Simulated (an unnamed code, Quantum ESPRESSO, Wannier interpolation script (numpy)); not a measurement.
# Berry curvature and Hall response of free-standing triangular Pt monolayer, spacing 3.288 A

Aim: the intrinsic anomalous Hall and Nernst conductivities of free-standing triangular Pt monolayer, spacing 3.288 A, and how far they are converged.

Main program and level: unnamed code; PBE, plane waves, spinors with spin–orbit coupling; Wannier interpolation.

### 1. Set-up

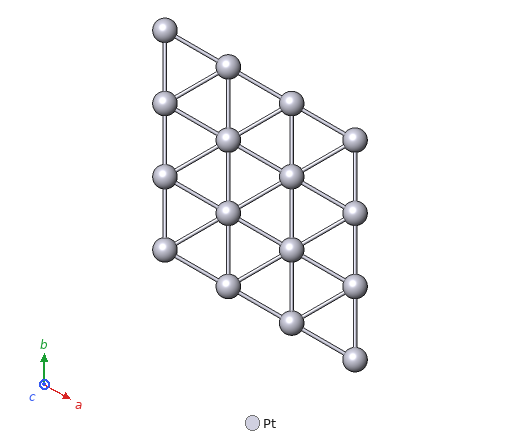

The starting structure, seen from above (platinum light grey). 3×3×1 cells are drawn. Some periodic images of atoms are drawn too.

The cell holds 1 atom: 1 Pt. Cell: a = 3.288 Å, b = 3.288 Å, c = 14.000 Å, α = 90.0°, β = 90.0°, γ = 120.0°. model lattice. Vacuum lies along c.

 

### 2. The state with spin–orbit coupling

Anomalous and spin Hall currents need spin–orbit coupling here, so the states are spinors from the start. The run fixes the density and the energy scale for the windows of the Wannier step. With the coupling on, the direction of the moments lowers the symmetry and decides which components may be finite. A path through the zone is solved too, as a test for the model.

Starting order: parallel moments, majority spin along (0.00, 0.00, 1.00).

Contents of input.yaml:

```yaml
crystal:
  lattice:
    - [3.288, 0.0, 0.0]
    - [-1.644, 2.847492, 0.0]
    - [0.0, 0.0, 14.0]
  atoms:
    - { symbol: Pt, position: [0.0, 0.0, 0.5], spin: 0.6, spin_axis: [0.0, 0.0, 1.0] }
kpoints:
  mp_grid: { grid: [7, 7, 1] }
  band_path:
    path:
      - [0.0, 0.0, 0.0]
      - [0.4999999689, 4.15e-08, 0.0]
      - [0.3333333126, 0.3333333955, 0.0]
      - [0.0, 0.0, 0.0]
    npoints: 15
scf:
  occupations: { method: fermi_dirac, width: 0.05 }
  n_extra_bands: 10
  max_iter: 120
  mixing: { algorithm: msr1, beta: 0.3, preconditioner: kerker_dos }
hamiltonian:
  xc: pbe
  pseudopotentials: { kind: nc_fr }
magnetization:
  noncollinear: true
  spin_orbit: true
basis:
  ecutwfc: 910.0
output:
  write_bands: true
  eigenvalues: true
checkpoint:
  write: ck
```

The run is started by

```
> dft run input.yaml --threads 2 --pin off --max-ram 6144MiB --backend cpu --events-out ev --progress --plain --runs-dir out
```

Numbers of over 12 decimals in the logs are rounded to 6 here.

The log of the run:

```text
Warning: basis.ecutwfc = 910 eV is below the records' recommended 1142.878222 eV, and the density's cutoff is lower with it unless basis.ecutrho_ratio is high enough to keep the records' density cutoff: compare with a run at a higher cutoff
scf.n_extra_bands = 10 over 18 filled bands (N_el = 18.0): the run solves 28 bands
Engine: dft, x86_64-unknown-linux-gnu
Pseudopotentials: kind: nc_fr
Pseudopotential: Pt, nc_fr, valence charge 18, recommended cutoff 1142.878222 eV (normal), Pt.nc_fr.paw (PseudoDojo's, or run here from an input of PseudoDojo's: the run reads no file of this project's for it)
Functional definition: PBE
  parameter kappa = 0.804
  parameter beta = 0.066725
  exchange = pbe_x(kappa = kappa, mu = beta*pi^2/3)
  correlation = pbe_c(beta = beta)
Crystal: 1 atoms, lattice volume = 131.076 Å³
Basis set: ecut = 910 eV, 8127 PW (Γ)
Bands: 28, of which v1, the nominal top of the filled ones, is band 18 counted from 1 (17 counted from 0)
Symmetry: 12 space group operations + 12 with time reversal
Magnetic group: BNS 191.240 (UNI 1470), of the structure as read, at distance tolerance 5.1e-5 Å
k-points: 8 of 49 (time reversal used)
Projection manifold: j_resolved (fully-relativistic pseudo-atomic orbitals)
Non-local potential: Pt, projectors of the file, l = 0: 2, l = 1: 4, l = 2: 4, l = 3: 4
Initial density: superposition of atomic densities (neutral atoms: chi_scale 0, normalization atom)
Starting moments: Σ|m| = 0.6 μB on 1 of 1 site
Initial wavefunctions: pseudopotential atomic-orbital guess
Functional: x = pbe(κ = 0.804, μ = 0.219515), c = pbe(β = 0.066725)
spin=Noncollinear: DOS-adaptive Kerker preconditioning applied to the charge; magnetization (m_x, m_y, m_z) channels mix plain (no charge-response kernel on spin).
SCF iter   1: F=—  HF=-3556.977145 eV  |F-HF|=—  |Δ(HF+E_count)|=         —  Δρ=2.50e-2  dr2=8.54e-1  dr2_m=5.97e-2  ethr=3.10e-3  |M|=3.66e-1 ∫|m|=3.89e-1 μB  |m|>n=1.4e-1 m-floor=1.4e-1 τ_xc=0.0e0 mc-row=1.4e-1  β_m=0.30  ⟨swp⟩=7.4  Hψ=1276  notcnv=0  defer=10
SCF iter   2: F=—  HF=-3556.835489 eV  |F-HF|=—  |Δ(HF+E_count)|=   1.42e-1  Δρ=1.29e-2  dr2=2.45e-1  dr2_m=3.62e-2  ethr=3.10e-3  |M|=3.41e-1 ∫|m|=3.68e-1 μB  |m|>n=1.7e-1 m-floor=1.7e-1 τ_xc=1.0e-3 mc-row=1.7e-1  β_m=0.30  ⟨swp⟩=1.5  Hψ=297  notcnv=0  defer=12
SCF iter   3: F=—  HF=-3556.798780 eV  |F-HF|=—  |Δ(HF+E_count)|=   3.67e-2  Δρ=8.28e-3  dr2=1.52e-2  dr2_m=2.21e-2  ethr=1.36e-3  |M|=3.23e-1 ∫|m|=3.59e-1 μB  |m|>n=3.1e-1 m-floor=3.1e-1 τ_xc=1.8e-3 mc-row=3.1e-1 uncertified=164  β_m=0.30  ⟨swp⟩=2.0  Hψ=316  notcnv=0  defer=19
SCF iter   4: F=—  HF=-3556.803796 eV  |F-HF|=—  |Δ(HF+E_count)|=   5.02e-3  Δρ=6.51e-3  dr2=1.10e-2  dr2_m=1.42e-2  ethr=8.44e-5  |M|=3.11e-1 ∫|m|=3.58e-1 μB  |m|>n=4.0e-1 m-floor=4.0e-1 τ_xc=2.5e-3 mc-row=4.0e-1 uncertified=96  β_m=0.30  ⟨swp⟩=2.2  Hψ=378  notcnv=0  defer=30
SCF iter   5: F=—  HF=-3556.805469 eV  |F-HF|=—  |Δ(HF+E_count)|=   1.67e-3  Δρ=5.27e-3  dr2=5.55e-4  dr2_m=9.79e-3  ethr=6.13e-5  |M|=3.00e-1 ∫|m|=3.61e-1 μB  |m|>n=4.6e-1 m-floor=4.6e-1 τ_xc=3.1e-3 mc-row=4.6e-1  β_m=0.30  ⟨swp⟩=2.0  Hψ=314  notcnv=0  defer=30
SCF iter   6: F=—  HF=-3556.807698 eV  |F-HF|=—  |Δ(HF+E_count)|=   2.23e-3  Δρ=4.41e-3  dr2=2.08e-4  dr2_m=7.32e-3  ethr=3.08e-6  |M|=2.92e-1 ∫|m|=3.71e-1 μB  |m|>n=4.7e-1 m-floor=4.7e-1 τ_xc=3.7e-3 mc-row=4.7e-1  β_m=0.30  ⟨swp⟩=2.2  Hψ=328  notcnv=0  defer=30
SCF iter   7: F=—  HF=-3556.809539 eV  |F-HF|=—  |Δ(HF+E_count)|=   1.84e-3  Δρ=3.80e-3  dr2=1.73e-4  dr2_m=5.84e-3  ethr=1.16e-6  |M|=2.85e-1 ∫|m|=3.85e-1 μB  |m|>n=4.7e-1 m-floor=4.7e-1 τ_xc=4.3e-3 mc-row=4.7e-1  β_m=0.30  ⟨swp⟩=2.0  Hψ=306  notcnv=0  defer=30
Mixer restart at iter 7: flushing history
spin-set hold released at iteration 7 (site moments contracting): the magnetisation degrees of freedom join the quasi-Newton model from the next iteration; the mixer history was flushed
SCF iter   8: F=—  HF=-3556.811180 eV  |F-HF|=—  |Δ(HF+E_count)|=   1.64e-3  Δρ=3.35e-3  dr2=1.54e-4  dr2_m=4.86e-3  ethr=9.59e-7  |M|=2.79e-1 ∫|m|=4.02e-1 μB  |m|>n=4.7e-1 m-floor=4.7e-1 τ_xc=5.0e-3 mc-row=4.7e-1  β_m=0.32  ⟨swp⟩=2.4  Hψ=309  notcnv=0  defer=30
SCF iter   9: F=—  HF=-3556.816206 eV  |F-HF|=—  |Δ(HF+E_count)|=   5.03e-3  Δρ=2.00e-3  dr2=2.58e-4  dr2_m=2.08e-3  ethr=8.53e-7  |M|=2.59e-1 ∫|m|=4.61e-1 μB  |m|>n=4.7e-1 m-floor=4.7e-1 τ_xc=7.2e-3 mc-row=4.7e-1  β_m=0.82  ⟨swp⟩=3.9  Hψ=468  notcnv=0  defer=30
[...]
iter 21 did not close the SCF: its close was put off for a magnetic moment that had not settled (scf_convergence_deferred on its scf_iter line)
SCF iter  21: F=-3556.819211 eV  HF=-3556.819200 eV  |F-HF|=1.07e-5  |Δ(HF+E_count)|=   8.72e-6  Δρ=2.93e-6  dr2=5.50e-8  dr2_m=8.38e-10  ethr=5.56e-10  |M|=1.98e-1 ∫|m|=4.96e-1 μB  |m|>n=0.0e0 m-floor=0.0e0 τ_xc=8.4e-3 mc-row=0.0e0  β_m=1.00  ⟨swp⟩=11.5  Hψ=1038  notcnv=0
iter 22 did not close the SCF: its close was put off for a magnetic moment that had not settled (scf_convergence_deferred on its scf_iter line)
SCF iter  22: F=-3556.819211 eV  HF=-3556.819206 eV  |F-HF|=4.89e-6  |Δ(HF+E_count)|=   5.94e-6  Δρ=2.77e-6  dr2=1.54e-8  dr2_m=1.53e-9  ethr=3.06e-10  |M|=1.98e-1 ∫|m|=4.96e-1 μB  |m|>n=0.0e0 m-floor=0.0e0 τ_xc=8.4e-3 mc-row=0.0e0  β_m=1.00  ⟨swp⟩=7.2  Hψ=914  notcnv=0
iter 23 met the thresholds in force, and the SCF goes on: an eigenvalue changes by 30.01 meV, over its tolerance of 0.50 meV (output.eigenvalues, Limitations)
SCF iter  23: F=-3556.819211 eV  HF=-3556.819210 eV  |F-HF|=1.55e-6  |Δ(HF+E_count)|=   3.39e-6  Δρ=1.12e-6  dr2=2.26e-9  dr2_m=9.92e-11  ethr=8.56e-11  |M|=1.98e-1 ∫|m|=4.96e-1 μB  |m|>n=0.0e0 m-floor=0.0e0 τ_xc=8.4e-3 mc-row=0.0e0  β_m=0.98  ⟨swp⟩=6.8  Hψ=962  notcnv=0
iter 24 met the thresholds in force, and the SCF goes on: an eigenvalue changes by 17.52 meV, over its tolerance of 0.50 meV (output.eigenvalues, Limitations)
SCF iter  24: F=-3556.819211 eV  HF=-3556.819211 eV  |F-HF|=5.41e-7  |Δ(HF+E_count)|=   1.02e-6  Δρ=3.85e-7  dr2=2.57e-10  dr2_m=7.70e-11  ethr=1.26e-11  |M|=1.98e-1 ∫|m|=4.96e-1 μB  |m|>n=0.0e0 m-floor=0.0e0 τ_xc=8.4e-3 mc-row=0.0e0  β_m=1.00  ⟨swp⟩=6.1  Hψ=970  notcnv=0
Mixer restart at iter 24: flushing history
SCF iter  25: F=-3556.819211 eV  HF=-3556.819211 eV  |F-HF|=3.37e-11  |Δ(HF+E_count)|=   5.45e-7  Δρ=2.13e-7  dr2=4.27e-11  dr2_m=2.04e-11  ethr=1.43e-12  |M|=1.98e-1 ∫|m|=4.96e-1 μB  |m|>n=0.0e0 m-floor=0.0e0 τ_xc=8.4e-3 mc-row=0.0e0  ⟨swp⟩=6.5  Hψ=968  notcnv=0
SCF 1 converged in 25 iterations: F = -3556.819211 eV  dr2 = 4.27e-11
NSCF: frozen V_eff on 46 k-points
SCF converged after 25 iterations
an eigenvalue changed by more than its tolerance at an iteration that met the thresholds in force, so the SCF went on 2 times, its first undamped step at iteration 24: the last check found none over its tolerance
Magnetization: |M| = 0.1979 μB,  M = (+0.0000, +0.0000, +0.1979) μB
Absolute magnetization: 0.4959 μB (∫|m|)
  site 0: m = (+0.0000, -0.0000, +0.2129) μB, |m| = 0.2129 μB  (R = 1.36 Å)
Free energy (F): -3556.819211 eV
Harris-Foulkes:  -3556.819211 eV  (|F-HF|=3.37e-11)
Internal energy: -3556.788948 eV  (E = F + TS)
E sigma→0 (E₀):  -3556.804079 eV
Entropy (-TS):   -0.030264 eV (-30.264 meV/atom)
Fermi energy:    -2.724757 eV
--- Per-component energies (eV) ---
  E_band       = -568.106639
  E_kinetic    = 1015.348735
  E_local      = -8267.750406  (includes V_loc(G=0)·N_el)
  E_nonlocal   = 210.645957
  E_hartree    = 3465.501848
  E_xc         = -644.059055
  E_vxc        = -457.354466  (∫ρ·V_xc dr)
  E_ewald      = 663.523973
  E_smearing   = -0.030264  (= −TS)
  E_closure    = 0.000000  (closes the sum)
  Σ components = -3556.819211   (vs F -3556.819211, Δ=0.00e0)
--- Band table (eV; the first three rows and the last of 8) ---
  k-point 0: bands = [... 14 lower, -3.6855, -3.5812, -3.1725, -2.8274, -2.7215, -2.5043, 0.0681, 0.0806, ... 6 higher]
  k-point 1: bands = [... 14 lower, -3.6063, -3.5070, -3.2710, -2.9605, -2.8758, -2.6222, 0.6959, 0.6982, ... 6 higher]
  k-point 2: bands = [... 14 lower, -3.4860, -3.3142, -3.1298, -3.0081, -2.8930, -2.6349, 2.1255, 2.1267, ... 6 higher]
  k-point 7: bands = [... 14 lower, -3.5065, -3.2910, -3.1643, -2.8118, -0.0748, -0.0094, 2.5922, 2.6246, ... 6 higher]
```

Elapsed: 72 s, on 2 threads of Intel Xeon at 2.70GHz, shared host; peak memory 0.91 GiB.

Numbers from this step:

```
Fermi energy  : -2.725 eV
magnetization : 0.1979 μB
```

Spin moment about the atom, smooth weight 0.5 Å wide by atom:

```
atom  x (μB)  y (μB)  z (μB)   size
 Pt1   0.000   0.000   0.178  0.178
```

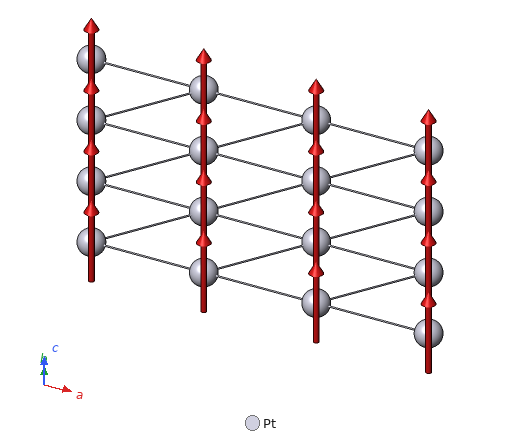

Spin moment about the atom, smooth weight 0.5 Å wide as arrows, the longest 0.178 μB. 3×3×1 cells are drawn. Some periodic images of atoms are drawn too.

The largest moment ends at 0.18 μB, far under the largest typed one.

The cutoff lies under the one recommended for these potentials, to save time; total energies need not be converged at it.

### 3. The Wannier set

The dense sums are done on a tight-binding model made from this coarse mesh. The frozen window covers the Fermi energy, where the model has to be best; the outer window reaches high to give the trial orbitals states to project on.

Trial orbitals: Pt 6s, Pt 6p and Pt 5d (18 spinor functions). The windows are counted from the Fermi energy of the run before: outer to 38.0 eV above it, frozen to 3.0 eV.

input.yaml, the sections that differ from step 2:

```yaml
kpoints:
  mp_grid: { grid: [7, 7, 1] }
checkpoint:
  read: ck
  post_process_only: true
output:
  wannier:
    kmesh: [5, 5, 1]
    projections:
      - { species: Pt, l: s, shell: 6 }
      - { species: Pt, l: p, shell: 6 }
      - { species: Pt, l: d, shell: 5 }
    seedname: w
    disentanglement: { window: [-6.78, 35.28], frozen_window: [-6.78, 0.28] }
# crystal, scf, hamiltonian, magnetization, basis: as in step 2
```

The log of the run:

```text
[...]
Pt: the file doesn't list 6p, so it is added from the neutral free atom
[...]
Crystal: 1 atoms, lattice volume = 131.076 Å³
Basis set: ecut = 910 eV, 8127 PW (Γ)
Bands: 28, of which v1, the nominal top of the filled ones, is band 18 counted from 1 (17 counted from 0)
Symmetry: 12 space group operations + 12 with time reversal
[...]
k-points: 8 of 49 (time reversal used)
Projection manifold: j_resolved (fully-relativistic pseudo-atomic orbitals)
[...]
Stability of the state it starts from, as read at its close in the noncollinear treatment: not read negative (Ritz values of 1 − χ₀K, real part plus size of imaginary part, from 0.27 to 0.30, by the mixing steps under the symmetry group of the SCF that read it, where an eigenvalue check first deferred convergence)
Starting moments: Σ|m| = 0.6 μB on 1 of 1 site; this step starts from the density that it was given
[...]
NSCF: frozen V_eff on 8 k-points
SCF 1: post-processed at a frozen density
[...]
WARN: eigensolver did not converge in 4 slots of this pass, the one above among them; of largest residual over every band (k=6): 2 band(s) unlocked (lowest unlocked band 26, counted from 0; max residual 2.04e-4 eV among the unlocked bands, 2.04e-4 eV over every band); of lowest unlocked band (k=2): band 26
the Wannier pass solved 7 of the 25 points of its mesh, and has the states at the others by symmetry: states obtained by the crystal's operations at points that were solved too leave a residual of 3.62e-13 eV (read by the count's bands and the next), within 1.11e-5 eV
[...]
post-processed at a frozen density (a non-self-consistent diagonalisation pass)
Frozen density: held to its close (this run's Kohn–Sham map moves it by 1.013 times the closing residual that it is held to, a close tighter than 2.5e-8 e/Å³ being held as that figure; up to 4 times is held)
Magnetization: |M| = 0.1979 μB,  M = (-0.0000, -0.0000, +0.1979) μB
Absolute magnetization: 0.4959 μB (∫|m|)
  site 0: m = (-0.0000, -0.0000, +0.2129) μB, |m| = 0.2129 μB  (R = 1.36 Å)
Free energy (F): -3556.819211 eV
[...]
Internal energy: -3556.788948 eV  (E = F + TS)
E sigma→0 (E₀):  -3556.804079 eV
Entropy (-TS):   -0.030264 eV (-30.264 meV/atom)
Fermi energy:    -2.724757 eV
[...]
--- Band table (eV; the first three rows and the last of 8) ---
  k-point 0: bands = [... 14 lower, -3.6855, -3.5812, -3.1725, -2.8274, -2.7215, -2.5043, 0.0681, 0.0806, ... 6 higher]
  k-point 1: bands = [... 14 lower, -3.6063, -3.5070, -3.2710, -2.9605, -2.8758, -2.6222, 0.6959, 0.6982, ... 6 higher]
  k-point 2: bands = [... 14 lower, -3.4860, -3.3142, -3.1298, -3.0081, -2.8930, -2.6349, 2.1255, 2.1267, ... 6 higher]
  k-point 7: bands = [... 14 lower, -3.5065, -3.2910, -3.1643, -2.8118, -0.0748, -0.0094, 2.5922, 2.6246, ... 6 higher]
```

Wall time 3 min (2 threads); peak memory 2 GiB; 5.8 min of CPU time.

The run warns that some states missed the solver's threshold; the test on the path below shows whether that reached the model.

The run wrote the overlaps, projections and energies for the next step.

[end of part 1 of 3]

[Logs and program files are shortened in this print: banners, set-up blocks, solver, clock and traceback lines can be left out without a mark of their own.]

[Logs are printed without paths, hosts, clocks, repeated set-up lines and the standing remarks that a program may print on its own settings, such as how far it seeks lower states.]

[Hosts, paths, dates, database ids (printed as entryN), source tags and the programs' standing remarks are cut or masked in the printed files.]

[Where a cell is said to come from a database of computed structures, the database is the Materials Project.]

[Lattice constants of own cells that a recipe calls measured were typed without a cited source.]

[This study's Quantum ESPRESSO runs used version 7.5.]
